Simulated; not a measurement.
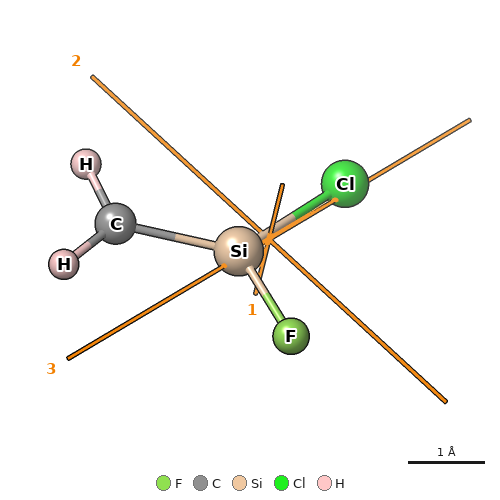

The three principal axes of inertia are drawn and numbered. Depth is shown by fading: the farther an atom, the more it takes the colour of the background. The geometry was computed by an optimisation with PBE0-D4/def2-TZVP. No frequency run is at hand to confirm it as a minimum. Masses are those of the most abundant isotopes; constants are for the rigid equilibrium geometry.

Question: Which line is the a axis (least moment of inertia), which b and which c?

Answer: a is line 3, b is line 2, c is line 1; the moments are 70.6, 141, 211 u Å².

Question: What kind of rotor is it, and what are its rotational constants in GHz?

Answer: An asymmetric top (Cs): A = 7.15, B = 3.59, C = 2.39 GHz. Ray's parameter κ is −0.50, nearer the prolate limit.

Run time: the PBE0-D4/def2-TZVP run behind this (6 atoms in its input) needed 26 s of wall time on 2 threads of Arm Neoverse V1. The host was shared, and the program was a development build.
